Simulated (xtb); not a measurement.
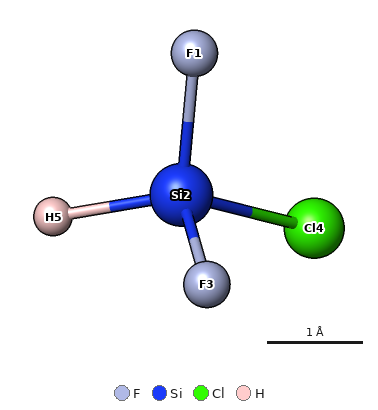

Fig. 1: The structure (ball-and-stick view, seen at a tilt; atoms are numbered from 1 in the order of the input). Bond lengths as drawn: Cl–Si 2.02 Å, F–Si 1.58 Å and H–Si 1.46 Å.

## Energy and gradient calculation of SiHClF₂ (charge +1)

The run: energy and gradient calculation of SiHClF₂, charge +1, multiplicity 2. Method and program: GFN2-xTB (xtb 6.7.1).

The geometry is that of the parent species in another charge or spin state. The geometry comes from this level: PBE0-D4/def2-TZVP.

The input (start.xyz)
```
5

F     -0.33960    -0.62140     1.42010
Si     0.09590    -0.00020     0.03780
F     -0.03350     1.56680     0.15650
Cl    -1.15750    -0.65600    -1.40150
H      1.48460    -0.36300    -0.25420
```

Launch command:
```bash
xtb start.xyz --gfn 2 --grad -c 1 --uhf 1 > run.log
```

Output
```
* xtb version 6.7.1
   ID    Z sym.   atoms
    1    9 F      1, 3
    2   14 Si     2
    3   17 Cl     4
    4    1 H      5

           -------------------------------------------------
          |                Calculation Setup                |
           -------------------------------------------------

          program call               : xtb start.xyz --gfn 2 --grad -c 1 --uhf 1
          coordinate file            : start.xyz
          omp threads                :                     1

           -------------------------------------------------
          |                 G F N 2 - x T B                 |
           -------------------------------------------------

      * Hamiltonian:
        H0-scaling (s, p, d)           1.850000    2.230000    2.230000
        zeta-weighting                 0.500000
      * Dispersion:
        s8                             2.700000
        a1                             0.520000
        a2                             5.000000
        s9                             5.000000
      * Repulsion:
        kExp                           1.500000    1.000000
        rExp                           1.000000
      * Coulomb:
        alpha                          2.000000
        third order                    shell-resolved
        anisotropic                    true
        a3                             3.000000
        a5                             4.000000
        cn-shift                       1.200000
        cn-exp                         4.000000
        max-rad                        5.000000

          ...................................................
          :                      SETUP                      :
          :.................................................:
          :  # basis functions                  29          :
          :  # atomic orbitals                  27          :
          :  # shells                           11          :
          :  # electrons                        25          :
          :  max. iterations                   250          :
          :  Hamiltonian                  GFN2-xTB          :
          :  restarted?                      false          :
          :  GBSA solvation                  false          :
          :  PC potential                    false          :
          :  electronic temp.          300.0000000     K    :
          :  accuracy                    1.0000000          :
          :  -> integral cutoff          0.2500000E+02      :
          :  -> integral neglect         0.1000000E-07      :
          :  -> SCF convergence          0.1000000E-05 Eh   :
          :  -> wf. convergence          0.1000000E-03 e    :
          :  Broyden damping             0.4000000          :
          :  net charge                          1          :
          :  unpaired electrons                  1          :
          ...................................................

 iter      E             dE          RMSdq      gap      omega  full diag
   1    -15.7985775 -0.157986E+02  0.916E+00    7.43       0.0  T
   2    -15.8336336 -0.350561E-01  0.609E+00    7.61       1.0  T
   3    -15.8555379 -0.219043E-01  0.386E+00    7.28       1.0  T
   4    -15.8583255 -0.278767E-02  0.337E+00    7.65       1.0  T
   5    -15.8728572 -0.145317E-01  0.194E+00    7.38       1.0  T
   6    -15.8819758 -0.911858E-02  0.809E-01    7.55       1.0  T
   7    -15.8819399  0.359630E-04  0.518E-01    7.57       1.0  T
   8    -15.8821278 -0.187928E-03  0.387E-01    7.56       1.0  T
   9    -15.8822863 -0.158532E-03  0.297E-01    7.56       1.0  T
  10    -15.8822130  0.733151E-04  0.386E-01    7.53       1.0  T
  11    -15.8823761 -0.163067E-03  0.118E-01    7.56       1.0  T
  12    -15.8823902 -0.141291E-04  0.959E-02    7.56       1.0  T
  13    -15.8824119 -0.216634E-04  0.155E-02    7.55       2.9  T
  14    -15.8824121 -0.279701E-06  0.580E-03    7.55       7.7  T
  15    -15.8824122 -0.468845E-07  0.203E-03    7.55      22.1  T
  16    -15.8824122 -0.462557E-08  0.142E-03    7.55      31.5  T
  17    -15.8824122 -0.324067E-08  0.263E-04    7.55     170.2  T
  18    -15.8824122  0.176712E-10  0.203E-04    7.55     220.7  T

   *** convergence criteria satisfied after 18 iterations ***

         #    Occupation            Energy/Eh            Energy/eV
      -------------------------------------------------------------
         1        2.0000           -1.3099578             -35.6458
       ...           ...                  ...                  ...
         7        2.0000           -0.7858864             -21.3851
         8        2.0000           -0.7675187             -20.8852
         9        2.0000           -0.7589965             -20.6533
        10        2.0000           -0.7566728             -20.5901
        11        2.0000           -0.7268191             -19.7778
        12        1.9326           -0.7198632             -19.5885
        13        1.0674           -0.7148707             -19.4526 (HOMO)
        14                         -0.4373705             -11.9015 (LUMO)
        15                         -0.4308258             -11.7234
        16                         -0.3925488             -10.6818
        17                         -0.2874048              -7.8207
        18                         -0.2822888              -7.6815
       ...                                ...                  ...
        27                          0.7381029              20.0848
      -------------------------------------------------------------
                  HL-Gap            0.2775001 Eh            7.5512 eV
             Fermi-level           -0.6467436 Eh          -17.5988 eV

 SCC (total)                   0 d,  0 h,  0 min,  0.010 sec
 SCC setup                      ...        0 min,  0.000 sec (  1.651%)
 Dispersion                     ...        0 min,  0.000 sec (  0.374%)
 classical contributions        ...        0 min,  0.000 sec (  0.208%)
 integral evaluation            ...        0 min,  0.001 sec ( 14.165%)
 iterations                     ...        0 min,  0.006 sec ( 60.907%)
 molecular gradient             ...        0 min,  0.002 sec ( 21.114%)
 printout                       ...        0 min,  0.000 sec (  1.388%)

         :::::::::::::::::::::::::::::::::::::::::::::::::::::
         ::                     SUMMARY                     ::
         :::::::::::::::::::::::::::::::::::::::::::::::::::::
         :: total energy             -15.835701217534 Eh    ::
         :: gradient norm              0.019570329968 Eh/a0 ::
         :: HOMO-LUMO gap              7.551163102304 eV    ::
         ::.................................................::
         :: SCC energy               -15.882411878938 Eh    ::
         :: -> isotropic ES            0.155414799115 Eh    ::
         :: -> anisotropic ES         -0.002241524685 Eh    ::
         :: -> anisotropic XC         -0.004168997466 Eh    ::
         :: -> dispersion             -0.002257874189 Eh    ::
         :: repulsion energy           0.046710661404 Eh    ::
         :: add. restraining           0.000000000000 Eh    ::
         :: total charge               1.000000000003 e     ::
         :::::::::::::::::::::::::::::::::::::::::::::::::::::

           -------------------------------------------------
          |                Property Printout                |
           -------------------------------------------------

    * Orbital Energies and Occupations

         #    Occupation            Energy/Eh            Energy/eV
      -------------------------------------------------------------
         1        2.0000           -1.3099578             -35.6458
         2        2.0000           -1.1503477             -31.3026
         3        2.0000           -1.0653745             -28.9903
         4        2.0000           -0.9019201             -24.5425
         5        2.0000           -0.7909963             -21.5241
         6        2.0000           -0.7873127             -21.4239
         7        2.0000           -0.7858864             -21.3851
         8        2.0000           -0.7675187             -20.8852
         9        2.0000           -0.7589965             -20.6533
        10        2.0000           -0.7566728             -20.5901
        11        2.0000           -0.7268191             -19.7778
        12        1.9326           -0.7198632             -19.5885
        13        1.0674           -0.7148707             -19.4526 (HOMO)
        14                         -0.4373705             -11.9015 (LUMO)
        15                         -0.4308258             -11.7234
        16                         -0.3925488             -10.6818
        17                         -0.2874048              -7.8207
        18                         -0.2822888              -7.6815
        19                         -0.2653767              -7.2213
        20                         -0.2619404              -7.1278
        21                         -0.2574829              -7.0065
        22                         -0.2304273              -6.2702
        23                         -0.2243868              -6.1059
        24                          0.0606425               1.6502
       ...                                ...                  ...
        27                          0.7381029              20.0848
      -------------------------------------------------------------
                  HL-Gap            0.2775001 Eh            7.5512 eV
             Fermi-level           -0.6467436 Eh          -17.5988 eV

     #   Z          covCN         q      C6AA      α(0)
     1   9 F        0.705    -0.088    10.151     3.762
     2  14 Si       3.133     0.656   146.536    25.913
     3   9 F        0.705    -0.088    10.151     3.762
     4  17 Cl       0.804     0.287    90.895    14.585
     5   1 H        0.918     0.232     0.949     1.524

 Mol. C6AA /au·bohr⁶  :        803.045012
 Mol. C8AA /au·bohr⁸  :      36071.088963
 Mol. α(0) /au        :         49.545228

Wiberg/Mayer (AO) data.
largest (>0.10) Wiberg bond orders for each atom

 ---------------------------------------------------------------------------
     #   Z sym  total        # sym  WBO       # sym  WBO       # sym  WBO
 ---------------------------------------------------------------------------
     1   9 F    1.442 --     2 Si   1.262
     2  14 Si   4.269 --     1 F    1.262     3 F    1.262     4 Cl   1.094
                             5 H    0.651
     3   9 F    1.442 --     2 Si   1.262
     4  17 Cl   1.448 --     2 Si   1.094     5 H    0.162
     5   1 H    0.870 --     2 Si   0.651     4 Cl   0.162
 ---------------------------------------------------------------------------

Topologies differ in total number of bonds
Writing topology from bond orders to xtbtopo.mol

molecular dipole:
                 x           y           z       tot (Debye)
 q only:        0.204      -0.673      -1.088
   full:       -0.050      -0.853      -1.461       4.301
molecular quadrupole (traceless):
                xx          xy          yy          xz          yz          zz
 q only:        2.644       0.423      -2.651       2.269       1.830       0.007
  q+dip:        5.052       0.791      -4.486       4.010       2.530      -0.566
   full:        5.433       0.878      -4.816       4.352       2.690      -0.617

           -------------------------------------------------
          | TOTAL ENERGY              -15.835701217534 Eh   |
          | GRADIENT NORM               0.019570329968 Eh/α |
          | HOMO-LUMO GAP               7.551163102304 eV   |
           -------------------------------------------------

------------------------------------------------------------------------
------------------------------------------------------------------------
 total:
 *  cpu-time:     0 d,  0 h,  0 min,  0.028 sec
 * ratio c/w:     0.993 speedup
 SCF:
 *  cpu-time:     0 d,  0 h,  0 min,  0.010 sec
 * ratio c/w:     1.000 speedup
```

Standard error
```
normal termination of xtb
```

Key numbers

- outcome: converged
- electrons treated: 25
- total energy: −15.835701 hartree
- dispersion energy: −0.002258 hartree
- basis functions: 29
- largest force: 0.835 eV/Å
- hardware: 1 thread of Intel Xeon @ 2.90GHz (Ice Lake), 360 GiB of memory available, shared host
- peak memory: 0.07 GiB
